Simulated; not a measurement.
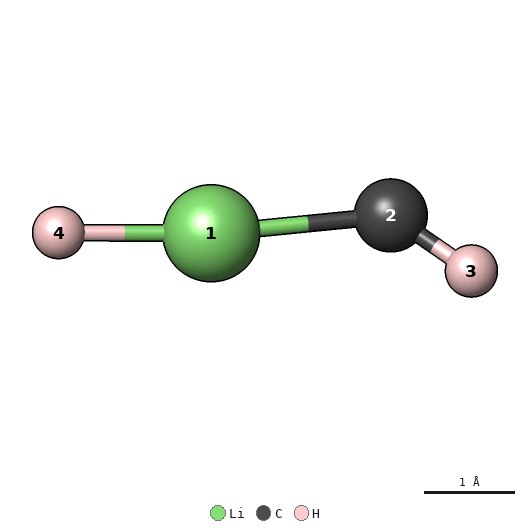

The view is orthographic, and the bar gives the scale. State: charge −1, singlet. Computed geometry: PBE0-D4/def2-TZVPD optimisation. No frequency run is at hand to confirm it as a minimum.

Give an XYZ file in the frame of the picture: x to the right, y up, z towards the viewer, origin at the mean of the atomic positions.

```xyz
4
CH2Li
Li  -0.81   0.05   0.08
C    1.21   0.25  -0.28
H    2.11  -0.37  -0.09
H   -2.52   0.06   0.30
```

Time and hardware: the PBE0-D4/def2-TZVPD run behind this (4 atoms in its input) took 6 s of wall time on 2 threads of Arm Neoverse V2. The host was shared, so the time is rough. The program was a development build.
